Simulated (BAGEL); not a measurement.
# C2HF3 (trifluoroethylene) at 6 levels

Wanted: a comparison of 6 runs (HF/3-21G, HF/pcseg-1, B3LYP/6-31G*, B3LYP/6-311G**, CASCI(10 orbitals)/cc-pVTZ) of C2HF3 (trifluoroethylene). 

The results are computed with BAGEL 1.2.2.

1 further run of the same task is left out (it didn't finish).

## (1) The system as given

C2HF3: 6 atoms, total charge 0, spin state singlet. SMILES: `FC=C(F)F`. Geometry: relaxed at PBE0-D4/def2-TZVP.

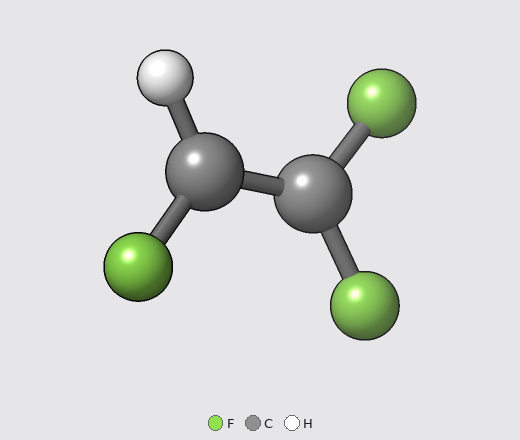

The structure, seen from a chosen angle (fluorine green, carbon grey, hydrogen white).

## (2) The energy at HF/3-21G (run 1)

File job.json:

```json
{ "bagel": [

{
  "title": "molecule",
  "basis": "3-21g",
  "df_basis": "qzvpp-jkfit",
  "angstrom": true,
  "geometry": [
    { "atom": "F", "xyz": [      -0.886000,      -0.775600,       1.311900 ] },
    { "atom": "C", "xyz": [      -0.353300,       0.181600,       0.553600 ] },
    { "atom": "C", "xyz": [       0.342700,      -0.121300,      -0.526600 ] },
    { "atom": "F", "xyz": [       0.577800,      -1.334100,      -0.955300 ] },
    { "atom": "F", "xyz": [       0.885500,       0.787000,      -1.303100 ] },
    { "atom": "H", "xyz": [      -0.524600,       1.198400,       0.873400 ] }
  ]
},

{ "title": "hf", "df": false },

{ "title": "print", "file": "orbitals.molden", "orbitals": true }

]}
```

Launch:

```
$ BAGEL_NUM_THREADS=1 BAGEL job.json > job.out
```

What it wrote:

```text
* using 1 threads per process

  ===============================================================
  ===============================================================

  *** Geometry ***

  { "atom" : "F", "xyz" : [     -1.674297,     -1.465672,      2.479132 ] },
  { "atom" : "C", "xyz" : [     -0.667640,      0.343174,      1.046152 ] },
  { "atom" : "C", "xyz" : [      0.647609,     -0.229224,     -0.995130 ] },
  { "atom" : "F", "xyz" : [      1.091884,     -2.521084,     -1.805255 ] },
  { "atom" : "F", "xyz" : [      1.673352,      1.487214,     -2.462502 ] },
  { "atom" : "H", "xyz" : [     -0.991350,      2.264648,      1.650487 ] },

  Number of auxiliary basis functions:      399

  Since a DF basis is specified, we compute 2- and 3-index integrals:
    o Being stored without compression. Storage requirement is 0.007 GB

  Number of basis functions:       47
  Number of electrons      :       40

    * METHOD: MOLECULE                             0.10

  *** RHF ***

  === Nuclear Repulsion ===
   173.9739347156

      * DIIS with orbital gradients will be used.

  === RHF iteration (3-21g) ===
      0       -363.94221922          0.05773823           0.05
      1       -371.73988378          0.06147843           0.05
      2       -372.45962272          0.01790235           0.05
[... 12 lines of this table left out ...]
     15       -372.54341130          0.00000000           0.04
    * SCF iteration converged.

    * Permanent dipole moment:
           (    0.069664,    -0.644193,    -0.143294) a.u.

    * METHOD: HF                                   0.77

    * METHOD: PRINT                                0.00

  ===============================================================
```

It took 1.3 s on 1 thread of Intel Xeon 6975P-C (Granite Rapids), shared host; peak memory 0.08 GiB.

## (3) The energy at HF/pcseg-1 (run 2)

File input.json:

```json
{ "bagel" : [

{
  "title" : "molecule",
  "basis" : "pcseg-1.json",
  "df_basis" : "qzvpp-jkfit",
  "angstrom" : "false",
  "geometry" : [
    { "atom" : "F", "xyz" : [ -1.67429735, -1.46567158,  2.47913170 ] },
    { "atom" : "C", "xyz" : [ -0.66764024,  0.34317426,  1.04615238 ] },
    { "atom" : "C", "xyz" : [  0.64760914, -0.22922378, -0.99512978 ] },
    { "atom" : "F", "xyz" : [  1.09188375, -2.52108362, -1.80525537 ] },
    { "atom" : "F", "xyz" : [  1.67335248,  1.48721446, -2.46250211 ] },
    { "atom" : "H", "xyz" : [ -0.99135032,  2.26464779,  1.65048680 ] }
  ]
},
{
  "title" : "hf",
  "df" : "false"
},
{
  "title" : "print",
  "file" : "orbitals.molden",
  "orbitals" : "true"
}

]}
```

The basis set pcseg-1 is read from a file made from the Basis Set Exchange's data (not shown).

Launch:

```
$ BAGEL_NUM_THREADS=1 BAGEL input.json > input.out
```

What it wrote:

```text
* using 1 threads per process

  ===============================================================
  ===============================================================

  *** Geometry ***

  { "atom" : "F", "xyz" : [     -1.674297,     -1.465672,      2.479132 ] },
  { "atom" : "C", "xyz" : [     -0.667640,      0.343174,      1.046152 ] },
  { "atom" : "C", "xyz" : [      0.647609,     -0.229224,     -0.995130 ] },
  { "atom" : "F", "xyz" : [      1.091884,     -2.521084,     -1.805255 ] },
  { "atom" : "F", "xyz" : [      1.673352,      1.487214,     -2.462502 ] },
  { "atom" : "H", "xyz" : [     -0.991350,      2.264648,      1.650487 ] },

  Number of auxiliary basis functions:      399

  Since a DF basis is specified, we compute 2- and 3-index integrals:
    o Being stored without compression. Storage requirement is 0.018 GB

  Number of basis functions:       75
  Number of electrons      :       40

    * METHOD: MOLECULE                             0.18

  *** RHF ***

  === Nuclear Repulsion ===
   173.9739349463

      * DIIS with orbital gradients will be used.

  === RHF iteration (pcseg-1.json) ===
      0       -363.87463438          0.04593184           0.37
      1       -373.26500650          0.05153838           0.21
      2       -374.31630468          0.01715825           0.21
[... 12 lines of this table left out ...]
     15       -374.46183159          0.00000000           0.15
    * SCF iteration converged.

    * Permanent dipole moment:
           (    0.047593,    -0.616788,    -0.108027) a.u.

    * METHOD: HF                                   3.43

    * METHOD: PRINT                                0.01

  ===============================================================
```

Run time: 4.2 s. Hardware: 1 thread of Intel Xeon 6975P-C (Granite Rapids), shared host; peak memory 0.08 GiB.

## (4) Energy and gradient at B3LYP/6-31G(d) (density fitting with qzvpp-jkfit, spherical functions) (run 3)

File job.json:

```json
{ "bagel": [

{
  "title": "molecule",
  "basis": "6-31gs.json",
  "df_basis": "qzvpp-jkfit",
  "geometry": [
    { "atom": "F", "xyz": [    -1.67429735,    -1.46567158,     2.47913170 ] },
    { "atom": "C", "xyz": [    -0.66764024,     0.34317426,     1.04615238 ] },
    { "atom": "C", "xyz": [     0.64760914,    -0.22922378,    -0.99512978 ] },
    { "atom": "F", "xyz": [     1.09188375,    -2.52108362,    -1.80525537 ] },
    { "atom": "F", "xyz": [     1.67335248,     1.48721446,    -2.46250211 ] },
    { "atom": "H", "xyz": [    -0.99135032,     2.26464779,     1.65048680 ] }
  ]
},

{
  "title": "force",
  "method": [
    { "title": "ks", "xc_func": "b3lyp" }
  ]
}

]}
```

The basis set 6-31G* is read from a file made from the Basis Set Exchange's data (not shown).

Launch:

```
$ BAGEL_NUM_THREADS=1 BAGEL job.json > job.out
```

What it wrote:

```text
* using 1 threads per process

  ===============================================================
  ===============================================================

  *** Geometry ***

[... 21 lines left out ...]
    * Removing 10193 points whose weight is below 1.00e-10
[... 13 lines left out ...]
    * SCF iteration converged.
[... 1 line left out ...]
    * Permanent dipole moment:
[... 30 lines left out ...]
    * METHOD: FORCE                                8.26

  ===============================================================
```

Wall time 9 s (1 thread of Intel Xeon 6975P-C (Granite Rapids), shared host); peak memory 0.68 GiB.

Runs 4 to 5 aren't shown in full; the table further down has their settings and results.

## (5) A single-point energy at CASCI(10 orbitals)/cc-pVTZ (density fitting with cc-pvtz-jkfit) (run 6)

File casci.json:

```json
{ "bagel": [

{
  "title": "molecule",
  "basis": "cc-pvtz.json",
  "df_basis": "cc-pvtz-jkfit",
  "angstrom": false,
  "geometry": [
    { "atom": "F", "xyz": [    -1.67429735,    -1.46567158,     2.47913170 ] },
    { "atom": "C", "xyz": [    -0.66764024,     0.34317426,     1.04615238 ] },
    { "atom": "C", "xyz": [     0.64760914,    -0.22922378,    -0.99512978 ] },
    { "atom": "F", "xyz": [     1.09188375,    -2.52108362,    -1.80525537 ] },
    { "atom": "F", "xyz": [     1.67335248,     1.48721446,    -2.46250211 ] },
    { "atom": "H", "xyz": [    -0.99135032,     2.26464779,     1.65048680 ] }
  ]
},

{ "title": "hf" },

{ "title": "fci", "nstate": 1, "ncore": 16, "norb": 10, "dipoles": true }

]}
```

The basis set cc-pVTZ is read from a file made from the Basis Set Exchange's data (not shown).

Launch:

```
$ BAGEL_NUM_THREADS=1 BAGEL casci.json > casci.out
```

What it wrote:

```text
* using 1 threads per process

  ===============================================================
  ===============================================================

  *** Geometry ***

[... 30 lines left out ...]
    * SCF iteration converged.
[... 1 line left out ...]
    * Permanent dipole moment:
[... 22 lines left out ...]
 Space is made up of 4 determinants.
  o forming links

     guess   0:   closed 1111......           open ..........

  === FCI iteration ===

      0  0      -374.72173219     5.79e-04      0.05
      1  0      -374.73980997     9.49e-05      0.04
      2  0      -374.74007287     1.80e-05      0.03
[... 7 lines of this table left out ...]
     10  0 *    -374.74008268     3.29e-11      0.04

     * ci vector, state   0, <S^2> = -0.0000
       2222......     0.9874116222
       222..2....    -0.1462304469

    * Permanent dipole moment: state 0
           (    0.057109,    -0.545188,    -0.118455) a.u.

    * METHOD: FCI                                  0.67

  ===============================================================
```

Wall time 3.6 s (1 thread of Intel Xeon 6975P-C (Granite Rapids), shared host); peak memory 0.19 GiB.

## (6) Overview of the runs

| run | level | integral approximation | task | energy (Eh) | dipole moment (D) | wall time |
| --- | --- | --- | --- | --- | --- | --- |
| 1 | HF/3-21G | none | energy | -372.543411 | 1.69 | 1.3 s |
| 2 | HF/pcseg-1 | none | energy | -374.461832 | 1.60 | 4.2 s |
| 3 | B3LYP/6-31G* (density fitting with qzvpp-jkfit, spherical functions) | qzvpp-jkfit | gradient | -376.268436 | 1.11 | 9 s |
| 4 | B3LYP/6-31G* (density fitting with qzvpp-jkfit, Cartesian functions) | qzvpp-jkfit | gradient | -376.272652 | 1.11 | 10 s |
| 5 | B3LYP/6-311G** (density fitting with qzvpp-jkfit) | qzvpp-jkfit | gradient | -376.391845 | 1.23 | 9 s |
| 6 | CASCI(10 orbitals)/cc-pVTZ (density fitting with cc-pvtz-jkfit) | cc-pvtz-jkfit | energy | -374.740083 | 1.43 | 3.6 s |

## (7) Summary of results

```
                                                      quantity          value
                                           run 6: total energy  -374.74008 Eh
run 6: dipole moment (of the density that the program reports)         1.43 D
```

In words: The dipole moment (its size) runs from 1.11 D (B3LYP/6-31G*) to 1.69 D (HF/3-21G). The two ends differ in method and basis. All runs together took 37 s, the longest 10 s.
